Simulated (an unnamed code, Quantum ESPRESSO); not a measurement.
# 1T-CdCl2, 1 layer: the energy at a withheld member of a series

Method. Quantum ESPRESSO 7.5, PBE, GBRV ultrasoft. Cell and atoms are first relaxed; each strained cell is then held and the atoms relax in it. A periodic run with 15 Å of vacuum in the starting cell gives the vacuum levels, and bands follow along a path. The series steps biaxial strain. Energies count from the lowest.

| biaxial strain | energy (eV) |
| --- | --- |
| -4 % | 0.0651 |
| -3 % | 0.0382 |
| -2 % | 0.0186 |
| -1 % | 0.0059 |
| 0 % | 0.0000 |
| 1 % | 0.0004 |
| 2 % | 0.0069 |
| 4 % | 0.0368 |

**Question.** What is the energy at 3 %?

By hand: The rows at 2 % and 4 % give a slope of (0.0368 − (0.0069))/(4 − (2)) = 0.01495, so a straight line gives 0.0219 eV. A parabola through these and the row at 1 % gives 0.0190 eV.

What the calculation gave: 0.0191 eV. The line misses by +0.0028 and the parabola by −0.0001 eV. The parabola does better.

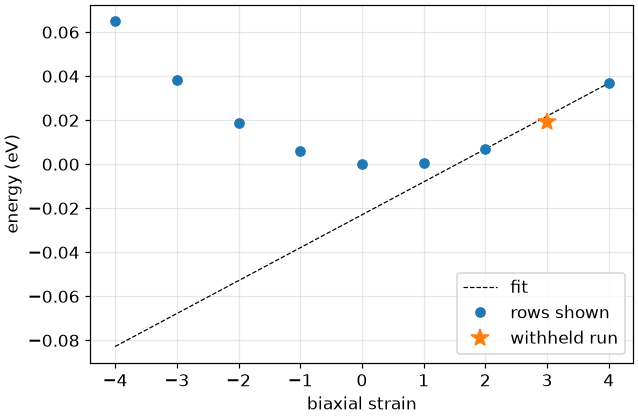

The rows shown, the fit and the withheld run.

**Limits.** Semilocal gaps are too small; the 1×1 cell can't ripple over many cells under compression as a free sheet would. No spin-orbit coupling.

Measured cost of this study's runs, whether or not they are used above (PBE, CdCl2, 3 atoms), all on 4 MPI ranks of Arm Neoverse V1, shared host:

| program | run | k-mesh | cutoff | runs | wall time |
| --- | --- | --- | --- | --- | --- |
| Quantum ESPRESSO's pw.x | relaxation of atoms | 12×12×1 | 50 Ry | 9 | 26 s to 2.3 min each |
| Quantum ESPRESSO's pw.x | SCF | 12×12×1 | 40 Ry | 9 | 13 to 17 s each |
| Quantum ESPRESSO's pp.x | post-processing | – | – | 9 | 0.97 to 1 s each |
| Quantum ESPRESSO's pw.x | bands at fixed density | – | 40 Ry | 9 | 19 to 22 s each |

Each time is that of one step. Some steps read the files of earlier runs, which need not all be listed here.
